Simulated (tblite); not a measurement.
## Nudged elastic band, with input and output: C4H9BS

- system: C4H9BS
- method: GFN2-xTB climbing-image nudged elastic band, gas phase (tblite 0.8.0)

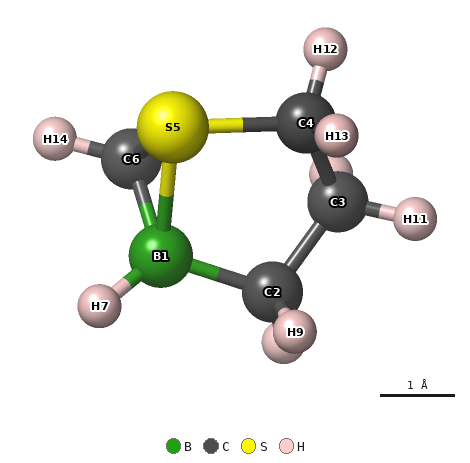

The structure (ball-and-stick view, seen at a tilt; atoms are numbered from 1 in the order of the input).

Input file:
```
{"job": {"xc": "GFN2-xTB", "basis": "xTB", "kind": "neb"}, "charge": 0, "multiplicity": 1}
B      1.172694    -0.633306    -0.453821
C     -0.292497    -1.264975    -0.268610
C     -1.192202    -0.210100     0.379594
C     -0.959336     1.132174    -0.303057
S      0.794610     1.295020    -0.818245
C      1.635704     0.455444     0.574511
H      1.954182    -1.098094    -1.195249
H     -0.285254    -2.165748     0.347222
H     -0.715653    -1.556190    -1.233385
H     -0.953861    -0.129247     1.441816
H     -2.249764    -0.472794     0.301884
H     -1.207706     1.980002     0.335102
H     -1.521971     1.212286    -1.233121
H      2.670318     0.778202     0.590920
H      1.146323     0.685314     1.512530
```

The first line tells a small driver script what to run in tblite; the rest is the geometry in Å.

Machine: 1 CPU thread, shared host.

Run as:
```bash
OMP_NUM_THREADS=1 python <driver script> task.json out
```

Log:
```
image   E - E0 / eV
  0       0.0000
  1       0.0833
  2       0.2523
  3       0.3080
  4       0.2839
  5       0.2570
  6       0.2479
```

Summary:

- outcome: converged
- forward barrier: 0.308 eV
- wall time: 2.4 s
- peak memory: 0.19 GiB

Hardware used: one thread of Intel Xeon Platinum 8488C. The machine was shared with other jobs.
